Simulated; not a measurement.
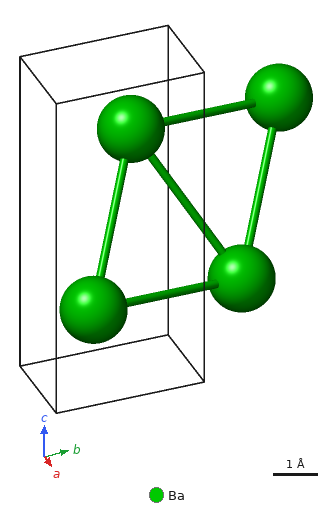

Solid Ba (built on the hcp type), before the relaxation. A ball-and-stick model of the cell of the calculation, repeated 1 × 2 × 1 with one cell outlined, seen slightly off an axis.

All numbers below come from DFT PBE, scalar-relativistic, plane waves, PAW.

Input file:
```yaml
crystal:
  lattice:
    - [4.4720009691, 0.0, 0.0]
    - [-2.2360004845, 3.872866445, 0.0]
    - [0.0, 0.0, 7.3042682495]
  atoms:
    - { symbol: Ba, position: [0.3333333333, 0.6666666667, 0.75] }
    - { symbol: Ba, position: [0.6666666667, 0.3333333333, 0.25] }
basis:
  ecutwfc: 420
  ecutrho_ratio: 4
kpoints:
  mp_grid: { grid: [12, 12, 6] }
hamiltonian:
  xc: pbe
scf:
  occupations: { method: gaussian, width: 0.05 }
output:
  forces: true
  stress: true
  eigenvalues: true
relax:
  f_tol: 0.01
  max_steps: 60
  cell: { stress_tol: 0.04 }
```

Q: Predict the outcome.

A: No atom moves by more than 0.005 Å relative to the cell. The drawn cell changes as follows: a = b 4.472 → 4.468 Å (−0.1 %), c 7.304 → 7.343 Å (+0.5 %); the volume changes by +0.3 %. Near-neighbour distances that change, for instance: Ba1–Ba2 4.473 → 4.487 Å. The space group stays P6_3/mmc (No. 194). Over 2 accepted moves (3 points after the start) the energy falls by 0.1 meV per atom. All forces vanish by symmetry, so only the cell relaxes. Pressure: 0.03 GPa at the start and 0.00 GPa at the end. The SCF was repeated once at an unchanged geometry on a basis and grid sized afresh for the cell, which shifted the energy by less than 0.05 meV per atom at most. The run took about 26 core-seconds on a shared host.

The structure at the end:

```
Ba
1.0
     4.46813    0.00000    0.00000
    -2.23407    3.86952    0.00000
     0.00000    0.00000    7.34250
Ba
2
Direct
  0.33333 0.66667 0.75000
  0.66667 0.33333 0.25000
```
